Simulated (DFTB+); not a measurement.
## Single-point calculation, with input and output: CHO3 (charge −1)

The run: single-point calculation of CHO3, charge −1, SMILES O=C([O-])O. Method and program: DFTB2, R-SCC (DFTB+ 25.1).

The geometry comes from this level: PBE0-D4/def2-TZVPD.

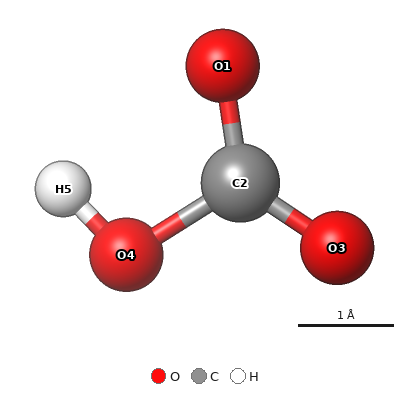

Figure 1. The structure as given in the input (ball-and-stick view, seen at a tilt; atoms are numbered from 1 in the order of the input).

### Input (dftb_in.hsd)
```
Geometry {
  TypeNames {
    "O" "C" "H"
  }
  TypesAndCoordinates [Angstrom] {
    1 0.160900 -1.120800 -0.668400
    2 0.199300 -0.303100 0.271800
    1 0.625100 -0.387700 1.423300
    1 -0.358100 0.971500 -0.056000
    3 -0.627200 0.840200 -0.970600
  }
}
Hamiltonian = DFTB {
  SCC = Yes
  SlaterKosterFiles = Type2FileNames {
    Prefix = "slakos/"
    Separator = ""
    Suffix = ".spl"
    LowerCaseTypeName = Yes
  }
  MaxAngularMomentum {
    O = "p"
    C = "p"
    H = "s"
  }
  Charge = -1
  MaxSCCIterations = 100
  Mixer = DIIS {}
}
Options {
  WriteResultsTag = Yes
}
InputVersion = 25.1
```

Run on 1 thread of AMD EPYC (Zen 3), 32 GiB of memory available, shared host.

Run as:
```bash
dftb+ > output.log
```

### Output
```
|  DFTB+ development version (commit: a23bfb2)

Reading input file 'dftb_in.hsd'
Parser version: 14

--------------------------------------------------------------------------------
Reading SK-files:
./slakos/oo.spl
./slakos/oc.spl
./slakos/oh.spl
./slakos/cc.spl
./slakos/ch.spl
./slakos/hh.spl
Done.

Processed input in HSD format written to 'dftb_pin.hsd'

Starting initialization...
--------------------------------------------------------------------------------
WARNING!
-> Dipole printed for a charged system : origin dependent quantity
OpenMP threads:              1
Chosen random seed:          285637297
Current stacksize:           unlimited
Mode:                        Static calculation
Self consistent charges:     Yes
SCC-tolerance:                 0.100000E-04
Max. scc iterations:                    100
Shell resolved Hubbard:      No
Spin polarisation:           No
Nr. of up electrons:            12.000000
Nr. of down electrons:          12.000000
Periodic boundaries:         No
Electronic solver:           Relatively robust
Mixer:                       DIIS mixer
Mixing parameter:                  0.200000
Nr. of chrg. vectors to mix:              6
Max. SCC-cycles:                        100
Electronic temperature:              0.100000E-07 H      0.272114E-06 eV
Initial charges:             Set automatically (system chrg:  -0.100E+01)
Included shells:             O:  s, p
                             C:  s, p
                             H:  s
Extra options:
                             Mulliken analysis

--------------------------------------------------------------------------------

***  Geometry step: 0

 iSCC Total electronic   Diff electronic      SCC error
    1   -0.12403897E+02    0.00000000E+00    0.13412006E+01
    2   -0.12404503E+02   -0.12403897E+02    0.11349595E+01
    3   -0.12433512E+02   -0.60558350E-03    0.39241908E+00
    4   -0.12439481E+02   -0.29008855E-01    0.10695351E+00
    5   -0.12440220E+02   -0.59692887E-02    0.48858108E-01
    6   -0.12440385E+02   -0.73899268E-03    0.13706405E-01
    7   -0.12440402E+02   -0.16469775E-03    0.87498748E-03
    8   -0.12440402E+02   -0.16787778E-04    0.64720944E-04
    9   -0.12440402E+02   -0.44563262E-07    0.67025159E-05

Total Energy:                      -12.0835980257 H         -328.8114 eV
Extrapolated to 0K:                -12.0835980257 H         -328.8114 eV
Total Mermin free energy:          -12.0835980257 H         -328.8114 eV
Force related energy:              -12.0835980257 H         -328.8114 eV

--------------------------------------------------------------------------------
--------------------------------------------------------------------------------
SCC                                    +       0.01 ( 84.2%)       0.02 ( 94.7%)
--------------------------------------------------------------------------------
Missing                                +       0.00 ( 15.8%)       0.00 (  5.3%)
Total                                  =       0.01 (100.0%)       0.02 (100.0%)
--------------------------------------------------------------------------------
```

### File detailed.out
```
Fermi distribution function

Calculation with static geometry

********************************************************************************
 iSCC Total electronic   Diff electronic      SCC error
    9   -0.12440402E+02   -0.44563262E-07    0.67025159E-05
********************************************************************************

 Total charge:    -1.00000000

 Atomic gross charges (e)
 Atom           Charge
    1      -0.73767329
    2       0.71906707
    3      -0.69390864
    4      -0.55068287
    5       0.26319773

Nr. of electrons (up):     24.00000000
Atom populations (up)
 Atom       Population
    1       6.73767329
    2       3.28093293
    3       6.69390864
    4       6.55068287
    5       0.73680227

l-shell populations (up)
 Atom Sh.   l       Population
    1   1   0       1.77051103
    1   2   1       4.96716226
    2   1   0       0.98507945
    2   2   1       2.29585348
    3   1   0       1.76058751
    3   2   1       4.93332112
    4   1   0       1.75001929
    4   2   1       4.80066358
    5   1   0       0.73680227

Orbital populations (up)
 Atom Sh.   l   m       Population  Label
    1   1   0   0       1.77051103  s
    1   2   1  -1       1.67403610  p_y
    1   2   1   0       1.59693496  p_z
    1   2   1   1       1.69619120  p_x
    2   1   0   0       0.98507945  s
    2   2   1  -1       0.72317178  p_y
    2   2   1   0       0.76603876  p_z
    2   2   1   1       0.80664294  p_x
    3   1   0   0       1.76058751  s
    3   2   1  -1       1.88713669  p_y
    3   2   1   0       1.43941741  p_z
    3   2   1   1       1.60676703  p_x
    4   1   0   0       1.75001929  s
    4   2   1  -1       1.59498279  p_y
    4   2   1   0       1.40826142  p_z
    4   2   1   1       1.79741937  p_x
    5   1   0   0       0.73680227  s

Fermi level:                         0.2020523065 H            5.4981 eV
Band energy:                        -4.3005453986 H         -117.0238 eV
TS:                                  0.0000000000 H            0.0000 eV
Band free energy (E-TS):            -4.3005453986 H         -117.0238 eV
Extrapolated E(0K):                 -4.3005453986 H         -117.0238 eV
Input / Output electrons (q):     24.0000000000     24.0000000000

Energy H0:                         -12.6674265349 H         -344.6982 eV
Energy SCC:                          0.2270248106 H            6.1777 eV
Total Electronic energy:           -12.4404017243 H         -338.5206 eV
Repulsive energy:                    0.3568036986 H            9.7091 eV
Total energy:                      -12.0835980257 H         -328.8114 eV
Extrapolated to 0:                 -12.0835980257 H         -328.8114 eV
Total Mermin free energy:          -12.0835980257 H         -328.8114 eV
Force related energy:              -12.0835980257 H         -328.8114 eV

Non-constrained calculation

SCC converged

Warning: dipole moment is not defined absolutely!
Dipole moment:   -0.71246815    1.06583134   -0.98975983 au
Dipole moment:   -1.81091354    2.70907326   -2.51571875 Debye
```

### File band.out
```
 KPT            1  SPIN            1  KWEIGHT    1.0000000000000000
     1    -17.6709  2.00000
     2    -15.6439  2.00000
     3    -14.8037  2.00000
     4     -5.6456  2.00000
     5     -3.5049  2.00000
     6     -2.7083  2.00000
     7     -2.5407  2.00000
     8     -1.3595  2.00000
     9     -0.0356  2.00000
    10      1.6911  2.00000
    11      1.7079  2.00000
    12      2.0020  2.00000
    13      8.9942  0.00000
    14     17.1521  0.00000
    15     21.1953  0.00000
    16     31.5283  0.00000
    17     41.4364  0.00000
```

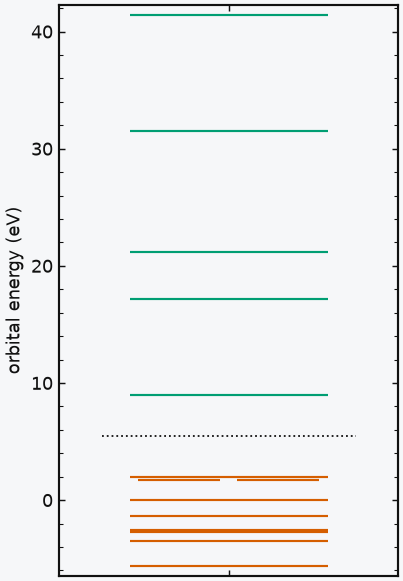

Figure 2. Orbital energies near the frontier; the dotted line parts filled from empty levels, and levels within 0.02 eV of each other stand side by side. Highest filled 2.00 eV, lowest empty 8.99 eV, 6.99 eV apart.

### Summary

```tsv
quantity	value
outcome	converged
Mermin free energy	−12.083598 hartree
basis functions	17
HOMO	2.00 eV
LUMO	8.99 eV
peak memory	0.071 GiB
```

### Remarks

Settings chosen away from the usual ones: mixer.

Cost: the DFTB+ run behind this (5 atoms in its input) took 0.12 s of wall time on one thread of AMD EPYC 7R43 (Zen 3). The machine was shared with other jobs.
